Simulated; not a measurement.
# interstitial Li in Si: molecular dynamics, part 2 of 3

Purpose: to see whether the interstitial stays in its void or moves on. The start is relaxed first. Runs: 170 steps of 1 fs under a Langevin thermostat at 600 K; 120 steps of 1.5 fs at constant energy, with velocities drawn for 840 K. The host cell (diamond) has 16 atoms; the extra atom is the last.

DFT PBE, plane waves, PAW, scalar-relativistic, collinear spin.

## 6. Frames and traces

One step in 7; energies are changes from step 0; msd is the mean square displacement from the start, the centre of mass held:

```tsv
time (fs)	T (K)	potential energy change (meV/atom)	msd Li (Å²)	msd Si (Å²)
0.0	565	0.0	0.000	0.000
7.0	535	16.6	0.007	0.002
14.0	326	47.3	0.017	0.008
21.0	313	51.9	0.019	0.012
28.0	414	38.4	0.015	0.013
35.0	402	32.5	0.022	0.014
42.0	507	36.4	0.043	0.016
49.0	506	45.7	0.063	0.018
56.0	438	55.4	0.093	0.021
63.0	414	63.6	0.124	0.022
70.0	487	60.7	0.103	0.022
77.0	618	48.5	0.052	0.020
84.0	719	44.5	0.023	0.020
91.0	689	57.5	0.038	0.023
98.0	745	77.0	0.095	0.027
105.0	846	82.2	0.155	0.031
112.0	837	84.7	0.187	0.037
119.0	734	96.6	0.162	0.043
126.0	661	98.7	0.091	0.047
133.0	639	97.8	0.036	0.052
140.0	522	98.4	0.016	0.056
147.0	499	91.4	0.013	0.056
154.0	477	84.9	0.011	0.055
161.0	431	82.1	0.029	0.052
168.0	571	74.1	0.053	0.051
170.0	524	70.2	0.059	0.050
```

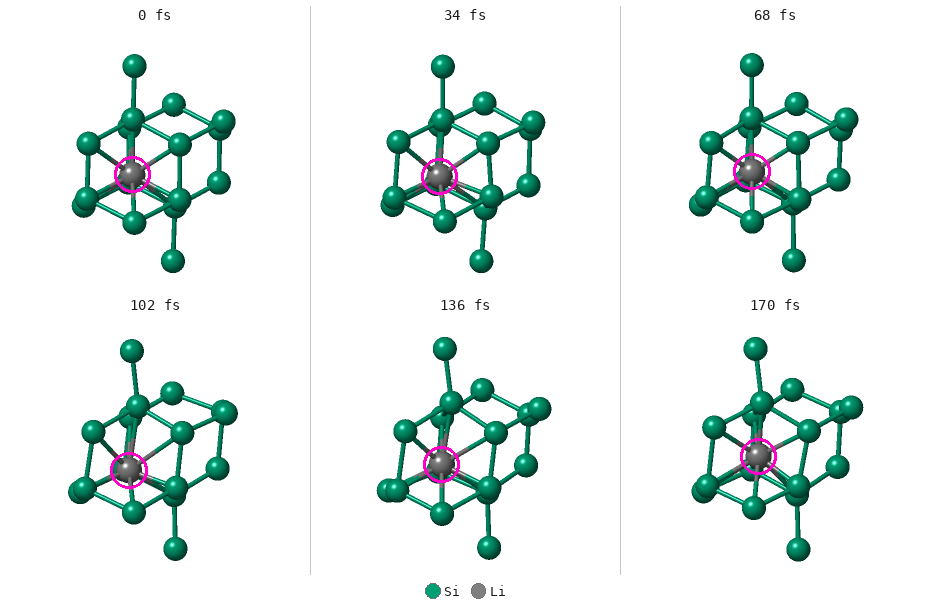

Six frames of the run, seen from a free direction. Each atom of the cell is drawn once, at one copy chosen for all pictures, so bonds across the cell's faces may be missing. Atoms are followed across the cell's faces. Sticks are the contacts of the first frame, kept unless stretched by 40 %.

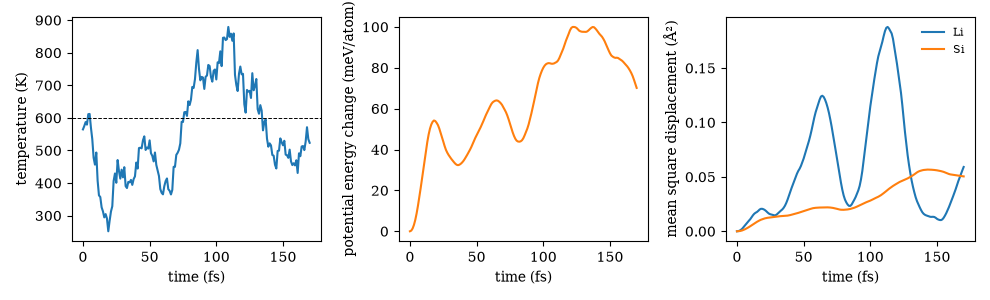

Time series of the run, each on its own scale. The dashed line is the set temperature.

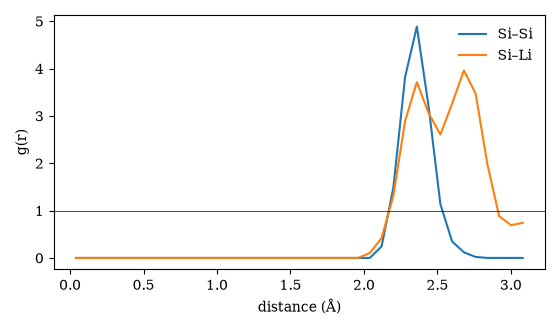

Pair distribution functions over the second half of the run, in bins of 0.08 Å, lightly smoothed, out to 3.1 Å.

First peaks of g(r) (not always the tallest), and, where a minimum follows, the mean number of second-named atoms round a first-named one up to the next minimum:

```tsv
pair	peak (Å)	height	minimum (Å)	neighbours
Si–Si	2.36	4.9	2.84	4.0
Si–Li	2.36	3.7	-	-
```

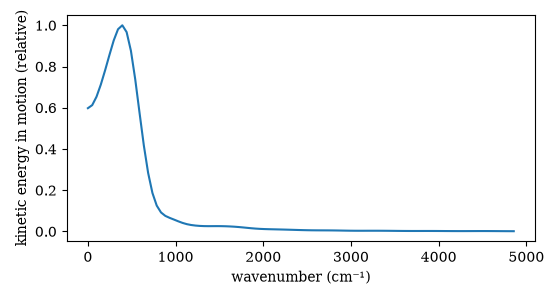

Power spectrum of the mass-weighted velocities; a run of 170 fs resolves no finer than about 390 cm⁻¹.

Maxima of the velocity power spectrum (cm⁻¹, relative height; resolution about 390 cm⁻¹): 390 (100).

## 7. Frames from the trajectory

Positions (Å) and forces (eV/Å):

```xyz
17
Lattice="0.000 5.430 5.430 5.430 0.000 5.430 5.430 5.430 0.000" Properties=species:S:1:pos:R:3:forces:R:3 pbc="T T T" time_fs=28.0 T=414 dE=0.6536
Si   -0.031    0.003    0.093    1.159    0.044   -0.214
Si    1.325    1.356    1.458    1.322   -0.087   -0.541
Si    2.705    2.792    0.029   -0.784   -1.011   -0.068
Si    4.112    4.036    1.336   -0.404    0.170    0.413
Si    2.840    0.058    2.808   -0.697   -0.213   -0.183
Si    4.258    1.504    4.209   -1.363   -0.164   -0.402
Si    5.474    2.769    2.695    0.336   -0.529   -0.252
Si    6.741    4.059    4.076    1.267    0.970    0.139
Si   -0.014    2.750    2.667   -0.306    0.347   -0.209
Si    1.345    4.040    4.094    0.264    0.808   -0.174
Si    2.920    5.438    2.781   -1.376   -0.490   -0.260
Si    4.090    6.918    4.052    0.339   -0.056    1.146
Si    2.681    2.765    5.371    0.334   -0.815    0.651
Si    4.063    4.089    6.635   -0.105    0.321    0.773
Si    5.488    5.503    5.411   -0.289    0.286   -0.232
Si    6.908    6.792    6.848    0.334    0.248   -0.477
Li    5.417    5.382    8.150   -0.029    0.171   -0.113
17
Lattice="0.000 5.430 5.430 5.430 0.000 5.430 5.430 5.430 0.000" Properties=species:S:1:pos:R:3:forces:R:3 pbc="T T T" time_fs=57.0 T=422 dE=0.9680
Si    0.192   -0.013    0.024   -0.570   -0.163    0.580
Si    1.530    1.354    1.371   -1.182    0.730   -0.157
Si    2.598    2.835   -0.021    1.407    0.479    0.196
Si    4.187    4.063    1.415   -0.473   -0.060   -0.955
Si    2.823    0.032    2.684    0.040    0.678    1.104
Si    4.235    1.424    4.217   -0.252   -0.353   -0.548
Si    5.570    2.684    2.689   -0.120    1.116    0.645
Si    6.777    4.294    4.028   -0.104   -1.146   -0.008
Si    0.002    2.765    2.640    0.105    0.073   -0.711
Si    1.413    4.095    3.985    0.335   -0.603    0.587
Si    2.887    5.441    2.814   -0.181    0.276   -0.896
Si    4.117    6.936    4.110   -1.487    1.390   -0.730
Si    2.765    2.718    5.427   -0.572    0.376   -1.392
Si    3.960    4.182    6.608    1.493   -0.361    0.419
Si    5.390    5.644    5.333    1.011   -1.161    1.075
Si    6.947    6.827    6.740    0.202   -0.754    0.462
Li    5.318    5.621    7.922    0.350   -0.516    0.328
17
Lattice="0.000 5.430 5.430 5.430 0.000 5.430 5.430 5.430 0.000" Properties=species:S:1:pos:R:3:forces:R:3 pbc="T T T" time_fs=85.0 T=770 dE=0.7737
Si    0.203   -0.030    0.007   -0.455    0.239   -0.119
Si    1.485    1.473    1.279    0.511   -0.417   -0.337
Si    2.766    2.926   -0.076   -1.062    0.517    1.016
Si    4.105    4.183    1.340    0.553   -0.119    0.047
Si    2.715    0.052    2.684   -0.077    0.121    0.371
Si    4.173    1.328    4.127    0.028    0.528   -0.405
Si    5.524    2.834    2.684   -0.636   -0.372    0.479
Si    6.721    4.236    4.128    0.336    0.182   -0.417
Si    0.091    2.693    2.599   -1.491    0.986   -0.028
Si    1.447    4.086    3.906   -0.311   -0.438    0.672
Si    2.743    5.516    2.699    0.794    0.273   -0.007
Si    3.950    7.034    4.049    1.823   -1.448   -0.647
Si    2.783    2.763    5.205   -0.203   -0.201    1.419
Si    4.004    4.179    6.646    0.203   -1.091    0.110
Si    5.411    5.641    5.473   -0.475    0.344   -0.821
Si    6.907    6.882    6.811    0.194    1.194   -1.319
Li    5.354    5.530    8.044    0.266   -0.297   -0.013
17
Lattice="0.000 5.430 5.430 5.430 0.000 5.430 5.430 5.430 0.000" Properties=species:S:1:pos:R:3:forces:R:3 pbc="T T T" time_fs=113.0 T=859 dE=1.4662
Si    0.059    0.097    0.021    0.667    0.621   -1.123
Si    1.599    1.478    1.233   -0.149   -0.026   -0.855
Si    2.786    3.061   -0.129    1.055   -1.756    0.399
Si    4.092    4.342    1.369   -0.540   -0.582    0.063
Si    2.670    0.022    2.694    0.255   -0.246   -0.101
Si    4.086    1.456    3.932   -0.273    0.278    1.193
Si    5.422    2.984    2.770   -0.579   -0.463   -0.998
Si    6.699    4.211    4.127   -0.059    1.853    0.572
Si    0.132    2.701    2.510   -0.610   -0.604    0.586
Si    1.400    4.081    3.893   -0.169    0.587    0.804
Si    2.604    5.639    2.622    0.266    0.285   -0.393
Si    4.058    6.885    3.893    0.359    0.929    1.224
Si    2.750    2.934    5.205    1.308   -0.804    0.507
Si    4.066    4.027    6.781   -0.168    1.097   -1.224
Si    5.445    5.759    5.500   -0.191   -0.437    0.007
Si    6.915    7.311    6.777   -1.052   -1.643   -0.003
Li    5.326    5.242    8.273   -0.121    0.910   -0.660
17
Lattice="0.000 5.430 5.430 5.430 0.000 5.430 5.430 5.430 0.000" Properties=species:S:1:pos:R:3:forces:R:3 pbc="T T T" time_fs=142.0 T=486 dE=1.6429
Si    0.037    0.306   -0.063   -0.461   -0.831   -0.069
Si    1.634    1.439    1.167   -0.484   -0.112    0.331
Si    2.811    2.841   -0.182    0.961    1.744    0.712
Si    4.103    4.423    1.412   -1.614    0.175   -1.452
Si    2.720    0.002    2.704    0.151    1.396   -0.687
Si    3.970    1.589    3.947    1.172   -0.858   -0.181
Si    5.352    3.112    2.764    0.697    0.280    0.593
Si    6.834    4.434    4.175   -1.089   -1.582    0.818
Si    0.187    2.703    2.488   -0.127    0.668    1.003
Si    1.351    4.225    4.040   -0.387    0.284   -0.771
Si    2.472    5.791    2.596    1.617   -0.009   -0.028
Si    4.171    6.954    3.930   -0.752   -0.261   -0.588
Si    2.900    3.007    5.228   -1.555    0.547    0.839
Si    4.035    4.095    6.847    1.555    0.242   -0.830
Si    5.461    5.830    5.495   -0.405   -0.694   -0.140
Si    6.722    7.462    6.649    0.522   -1.047    0.299
Li    5.407    5.700    7.991    0.199    0.057    0.152
17
Lattice="0.000 5.430 5.430 5.430 0.000 5.430 5.430 5.430 0.000" Properties=species:S:1:pos:R:3:forces:R:3 pbc="T T T" time_fs=170.0 T=524 dE=1.1926
Si   -0.079    0.258   -0.078    0.162    0.298    0.527
Si    1.525    1.525    1.178   -0.163    0.081    0.037
Si    2.920    2.942   -0.121   -0.860    0.104    0.188
Si    3.937    4.434    1.334    0.908   -0.389    0.388
Si    2.845    0.156    2.608   -1.042   -0.469   -0.356
Si    4.037    1.575    3.905    0.136    1.200    1.112
Si    5.471    3.196    2.850   -1.076    0.310   -0.800
Si    6.887    4.461    4.197    1.023   -0.587   -0.572
Si    0.182    2.817    2.661    0.366    0.118   -0.481
Si    1.281    4.411    3.987    1.239   -1.102    0.463
Si    2.592    5.856    2.609   -0.488    0.179   -0.900
Si    4.119    6.985    3.858    0.408    0.124    1.078
Si    2.855    3.034    5.246   -0.608    0.842   -0.129
Si    4.214    4.143    6.795    0.351    0.860   -0.947
Si    5.544    5.853    5.386   -1.210   -0.296    0.564
Si    6.668    7.531    6.595    0.878   -0.954    0.412
Li    5.577    5.980    8.052   -0.024   -0.317   -0.585
```

Reading of run 1. Against a set 600 K the second half averages 641 K, going from 770 to 524 K over that half. No atom gets farther than 0.46 Å from its start, with the drift of the whole removed, against a typical distance of 2.3 Å between sites at the start. The interstitial Li17 strays up to 0.44 Å from where this run began and ends 0.25 Å from it (the host's drift taken out), so it has kept its site.

## 8. Run 2

120 steps of 1.5 fs at constant energy, with velocities drawn for 840 K, starting from the last frame of an earlier run, with new velocities.

File input.yaml:

```yaml
accuracy: low
crystal:
  lattice:
    - [0.0, 5.43, 5.43]
    - [5.43, 0.0, 5.43]
    - [5.43, 5.43, 0.0]
  atoms:
    - { symbol: Si, position: [0.02384919, -0.03820292, 0.02371107] }
    - { symbol: Si, position: [0.1085095, 0.10838634, 0.17240921] }
    - { symbol: Si, position: [-0.0091022, -0.01313616, 0.55084724] }
    - { symbol: Si, position: [0.16860671, 0.07709463, 0.64801772] }
    - { symbol: Si, position: [-0.00742289, 0.48781562, 0.03607518] }
    - { symbol: Si, position: [0.1329537, 0.58628814, 0.15712932] }
    - { symbol: Si, position: [0.05294288, 0.47188357, 0.53559254] }
    - { symbol: Si, position: [0.16306339, 0.60978758, 0.65845423] }
    - { symbol: Si, position: [0.48769475, 0.00242098, 0.03116136] }
    - { symbol: Si, position: [0.65530494, 0.07898847, 0.15701507] }
    - { symbol: Si, position: [0.54074258, -0.06021779, 0.53765921] }
    - { symbol: Si, position: [0.61924783, 0.0913071, 0.66718325] }
    - { symbol: Si, position: [0.49951356, 0.46660062, 0.05916471] }
    - { symbol: Si, position: [0.61918832, 0.6322742, 0.14376188] }
    - { symbol: Si, position: [0.5244006, 0.46759639, 0.55343756] }
    - { symbol: Si, position: [0.68670533, 0.5278063, 0.70019474] }
    - { symbol: Li, position: [0.7784596, 0.70433355, 0.32275395], spin: 1.0 }
magnetization:
  spin_polarized: true
basis:
  ecutwfc: 420.0
kpoints:
  mp_grid: { grid: [2, 2, 2] }
hamiltonian:
  xc: pbe
  pseudopotentials: { kind: paw, paw: { folder: soft_1 } }
scf:
  occupations: { method: fermi_dirac, width: 0.05 }
  lower_state_search: "off"
md:
  timestep: 1.5
  n_steps: 120
  ensemble: nve
  temperature: 840.0
  initial_velocities: maxwell_boltzmann
  seed: 213568
```

On the command line:

```bash
$ dft run input.yaml --threads 1 --pin off --max-ram 3072MiB --backend cpu --events-out ev --progress --plain --runs-dir out
```

Standard output, cut to the lines that bear on the results:

```text
Warning: md: disabling space-group detection — thermal motion breaks the input geometry's symmetry, so no spatial operation reduces the k-mesh or symmetrises the density; time reversal is kept, so that k and −k are solved as one point where they differ and the mesh holds both, and exact [...]
Warning: RAYON_NUM_THREADS=1 ignored (pool sized by the plan → 1); use --threads N
[...]
Pseudopotentials: kind: paw
Pseudopotential: Si, paw, valence charge 4, recommended cutoff 420 eV (normal), <dir>
Pseudopotential: Li, paw, valence charge 3, recommended cutoff 420 eV (normal), <dir>
Functional definition: PBE
[...]
Crystal: 17 atoms, lattice volume = 320.206 Å³
[...]
WARN: the starting moments were not kept: the SCF closed with an absolute magnetisation of 1.9e-5 μB, where they sum to 1 μB in size (1 site). That is at most 0.1 of that sum. Measured as dr2_m measures the in/out step, that magnetisation stands 6.2e-12 eV from none, at or under the [...]
md step     0: t =     0.00 fs  T =   840.0 K  F+E_penalty+E_count = -10374.64751817 eV  E_kin = 1.737254 eV  conserved = -10372.91026379 eV  (14 SCF iters)
[...]
Starting moments: Σ|m| = 1 μB on 1 of 17 sites; this step starts from the density that it was given
[...]
spin=Collinear: Kerker preconditioning applied to the charge; magnetization (m = ρ↑ − ρ↓) channel mixes plain (no charge-response kernel on spin).
[...]
SCF iter   3: F=—  HF=-10374.629849 eV  |F-HF|=—  |Δ(HF+E_count)|=   1.16e-2  Δρ=4.31e-5 (↑4.09e-5 ↓4.31e-5)  dr2=3.46e-5  dr2_m=1.44e-6  M=0.000 μB ∫|m|=0.001 μB  β_m=0.79  ethr=3.97e-6  ⟨swp⟩=2.3  Hψ=1346  notcnv=0
```

## 9. More of the same log: dynamics from the last frame of the run before

Output, continued, cut to the lines that bear on the results:

```text
SCF iter   4: F=—  HF=-10374.629849 eV  |F-HF|=—  |Δ(HF+E_count)|=   6.48e-8  Δρ=1.36e-5 (↑1.36e-5 ↓1.36e-5)  dr2=6.74e-6  dr2_m=1.19e-8  M=0.000 μB ∫|m|=0.000 μB  β_m=0.90  ethr=5.16e-8  ⟨swp⟩=2.0  Hψ=1335  notcnv=0
[...]
md step     1: t =     1.50 fs  T =   831.4 K  F+E_penalty+E_count = -10374.62984924 eV  E_kin = 1.719553 eV  conserved = -10372.91029649 eV  (6 SCF iters)
[...]
  atom   4  Si    -0.68805057    -0.37710935    -0.55201047
  atom   5  Si     0.60496759     0.59085847    -0.06253243
  atom   6  Si    -0.14481363     0.22428417    -0.28717601
  atom   7  Si     0.80683418     0.03953868     0.95456948
  atom   8  Si    -1.01926758     0.24398372    -0.12571374
[...]
--- MD trajectory: 120 steps, t = 0.0 → 180.0 fs ---
  final state: T = 967.6 K   F+E_penalty+E_count = -10374.91190525 eV   E_kin = 2.001117 eV
  conserved energy: peak-to-peak 2.495e-3 eV (1.468e-4 eV/atom) over 180.0 fs
```

It took 26 min on 1 thread of Arm Neoverse V2, shared host; peak memory 0.69 GiB.

## 10. The trajectory

One step in 7; energies are changes from step 0; msd is the mean square displacement from the start, the centre of mass held:

```tsv
time (fs)	T (K)	potential energy change (meV/atom)	total energy change (meV/atom)	msd Li (Å²)	msd Si (Å²)
0.0	840	0.0	0.00	0.000	0.000
10.5	667	21.1	0.04	0.033	0.007
21.0	448	47.7	0.09	0.152	0.020
31.5	493	42.2	0.07	0.211	0.030
42.0	685	18.8	0.02	0.107	0.036
52.5	703	16.6	0.02	0.052	0.041
63.0	572	32.7	0.09	0.083	0.048
73.5	629	25.7	0.06	0.085	0.057
84.0	738	12.4	0.00	0.075	0.069
94.5	701	17.0	0.07	0.057	0.085
105.0	753	10.6	0.02	0.030	0.103
115.5	707	16.2	0.05	0.178	0.118
126.0	680	19.5	0.07	0.424	0.130
136.5	775	7.9	0.03	0.544	0.140
147.0	785	6.7	0.01	0.415	0.152
157.5	633	25.2	0.07	0.205	0.164
168.0	654	22.7	0.10	0.069	0.170
178.5	943	-12.5	-0.02	0.021	0.171
180.0	968	-15.6	-0.03	0.021	0.171
```

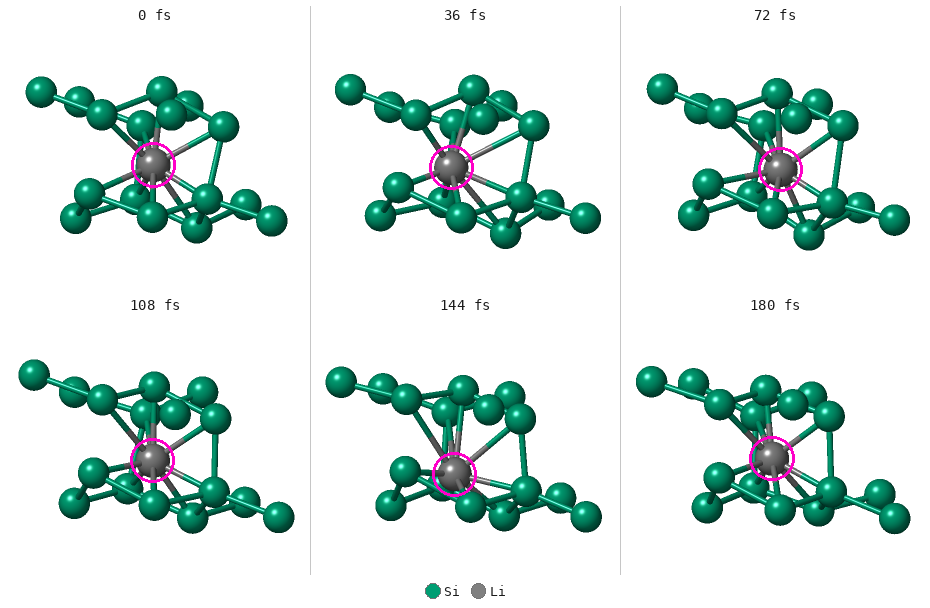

The system at six times, viewed from a free direction. Each atom of the cell is drawn once, at one copy chosen for all pictures, so bonds across the cell's faces may be missing. Atoms are followed across the cell's faces. Sticks are the contacts of the first frame, kept unless stretched by 40 %.

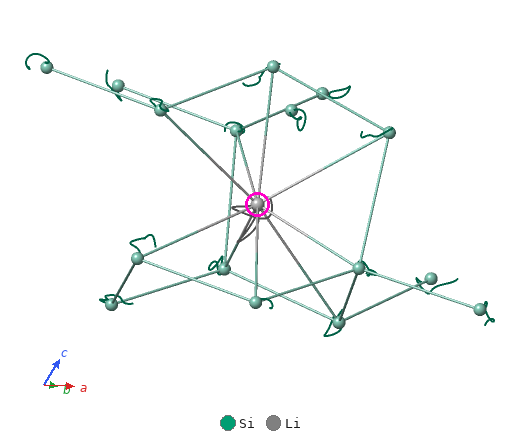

The track of every atom over the whole run, drawn from its starting place (pale balls).

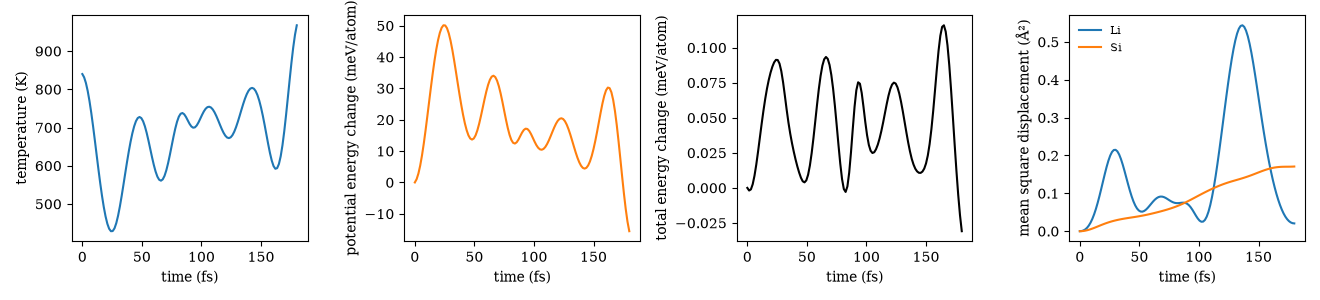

Traces against time; each panel has its own scale.

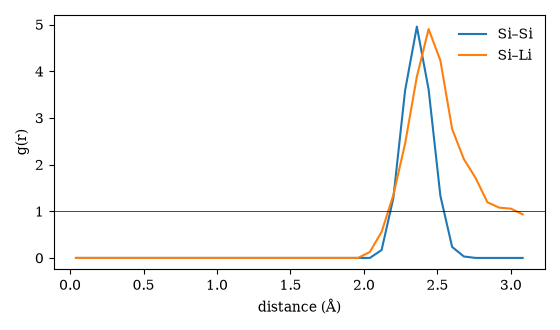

Pair distribution functions over the second half of the run, in bins of 0.08 Å, lightly smoothed, out to 3.1 Å.

First peaks of g(r) (not always the tallest), and, where a minimum follows, the mean number of second-named atoms round a first-named one up to the next minimum:

```tsv
pair	peak (Å)	height	minimum (Å)	neighbours
Si–Si	2.36	5.0	2.76	4.0
Si–Li	2.44	4.9	-	-
```

(Part 2 of 3 ends here.)
